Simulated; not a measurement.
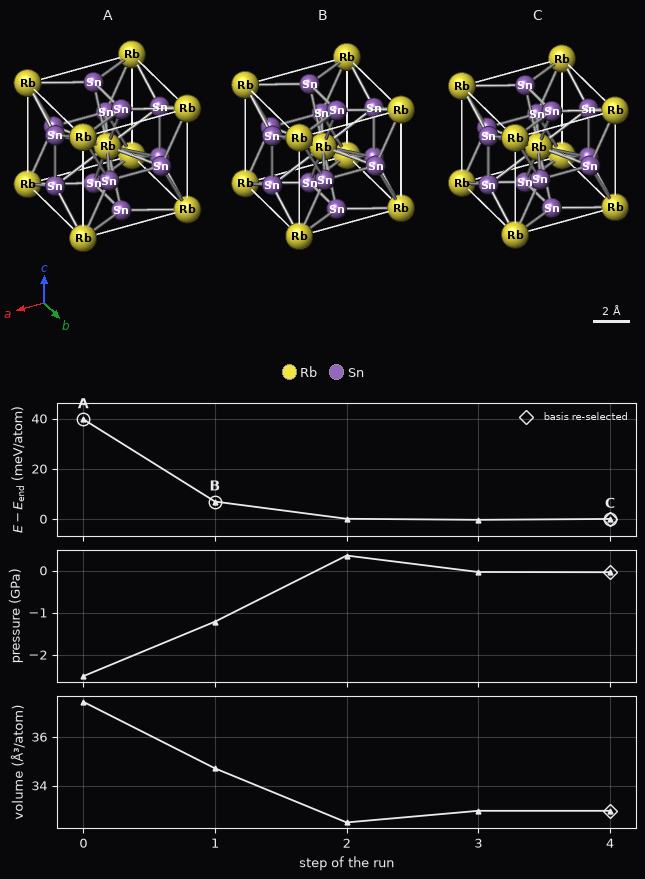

Frames of a relaxation of a crystal of RbSn₃ (built on the A15_223 type), marked on the history of the run. A ball-and-stick model of the cell of the calculation, seen from a free direction.

Case: A15 type (Pm-3n, No. 223).

Computed with DFT PBE, scalar-relativistic, plane waves, PAW. (plane-wave cutoff 420 eV; k-point mesh 6 × 6 × 6; occupations gaussian; smearing width 0.1 eV; no spin polarisation; cell and atoms relaxed; force threshold 0.01 eV/Å; at most 80 steps)

> What happens along the run?

No atom moves by more than 0.005 Å relative to the cell. Cell: a = b = c 6.691 → 6.413 Å (−4.2 %). Volume −12.0 %. Near-neighbour distances that change, for instance: Rb–Sn 3.740 → 3.585 Å, Sn–Sn 3.345 → 3.206 Å. The space group stays Pm-3n (No. 223). Over 3 accepted moves (4 points after the start) the energy falls by 39.7 meV per atom. All forces vanish by symmetry, so only the cell relaxes. The pressure goes from −2.51 to −0.04 GPa. At 1 point the geometry stayed and the basis and grid were re-selected for the new cell (energy shift of 0.4 meV per atom at most each time). The run took 2.3 min on 1 thread of Arm Neoverse V1, with other jobs on the host, peak memory 0.63 GiB. From step 0 to 1: volume −7.3 %, energy −32.8 meV per atom. From step 1 to 4: volume −5.0 %, energy −6.9 meV per atom.

```json
{"step": "0", "E − E(0), meV/atom": "0.00", "pressure, GPa": "-2.51", "volume, Å³/atom": "37.442", "note": ""}
{"step": "1", "E − E(0), meV/atom": "-32.78", "pressure, GPa": "-1.21", "volume, Å³/atom": "34.707", "note": ""}
{"step": "2", "E − E(0), meV/atom": "-39.64", "pressure, GPa": "0.36", "volume, Å³/atom": "32.484", "note": ""}
{"step": "3", "E − E(0), meV/atom": "-40.06", "pressure, GPa": "-0.04", "volume, Å³/atom": "32.962", "note": ""}
{"step": "4", "E − E(0), meV/atom": "-39.71", "pressure, GPa": "-0.04", "volume, Å³/atom": "32.962", "note": "same geometry, new basis"}
```
